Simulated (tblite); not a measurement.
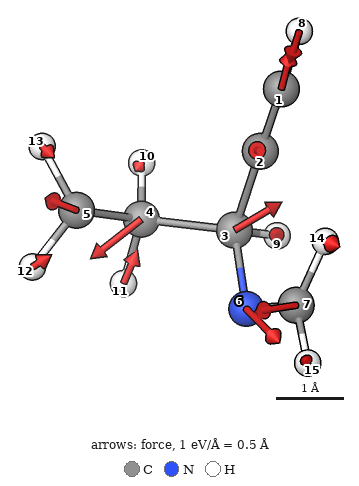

Starting geometry of C6H8N (multiplicity 2) with the computed forces as red arrows. The picture is a ball-and-stick view, seen at a tilt.

Method: tblite 0.8.0, GFN2-xTB geometry optimisation, gas phase. 

### What follows when this structure is relaxed?

It isn't relaxed: the largest force vector, on N6, is 2.35 eV/Å. The final displacements have little in common with the starting forces (cosine between the two patterns 0.10). After 175 geometry steps the energy has fallen by 61.8 kJ/mol. H14 moves most after the best rigid fit: 2.22 Å. Largest moves by element: H 2.22 Å, N 0.75 Å, C 0.69 Å. Near-neighbour distances that change, for instance: C3–C4 1.509 → 1.571 Å, C4–H11 1.137 → 1.092 Å, C4–C5 1.509 → 1.469 Å, C1–H8 1.086 → 1.049 Å. Among the angles between lasting bonds that change: C5–C4–H11 105.7° → 110.8°, N6–C7–H14 116.2° → 121.1°, H12–C5–H13 113.1° → 118.0°. Among other motions, groups turn about C3–N6 by about 95°.

Run time: the GFN2-xTB geometry optimisation behind this (15 atoms in its input) took 0.57 s on one thread of AMD EPYC 9R45, with a peak memory of 0.18 GiB. The host was shared, so the time is rough.
